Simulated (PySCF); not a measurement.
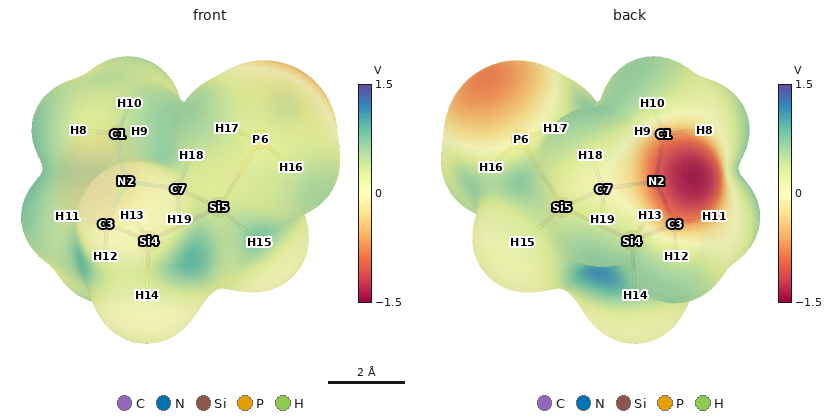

*C3H12NPSi2. The electrostatic potential painted on the density surface at 0.002 e/bohr³, seen from the front and from behind; the colour scale runs from red (negative) to blue (positive).*

Geometry: GFN2-xTB.

The calculation used CAM-B3LYP/def2-SVPD, SCF density, gas phase (PySCF 2.14.0).

```tsv
atom	x (Å)	y (Å)	z (Å)
C	-1.5081	1.1326	-0.5360
N	-1.2841	-0.2402	-0.9181
C	-1.3380	-1.1441	0.2167
Si	0.2390	-1.0177	1.3361
Si	1.5079	-0.3241	-0.4886
P	2.4422	1.7217	-0.5834
C	-0.0486	-0.4017	-1.6576
H	-2.4595	1.2094	-0.0111
H	-0.7156	1.5347	0.1181
H	-1.5554	1.7496	-1.4327
H	-2.2663	-0.9566	0.7570
H	-1.4037	-2.1601	-0.1833
H	0.0355	-0.0605	2.4326
H	0.5100	-2.3242	1.9373
H	2.5334	-1.2301	-1.0353
H	3.5711	1.3496	0.1204
H	1.8309	2.2171	0.5542
H	-0.0230	0.3399	-2.4566
H	-0.0776	-1.3859	-2.1315
```

**Where is the surface potential most negative and most positive?**

The most negative region (about −1.4 V) lies over N2, the most positive (about +1.1 V) over Si4 and Si5. N2 is a likely acceptor of a hydrogen bond.

The TDDFT CAM-B3LYP/def2-SVPD run behind this (19 atoms in its input) needed 2.3 min (wall time) on one thread of Arm Neoverse N1, with a peak memory of 1.2 GiB. The host was shared, so the time is rough.
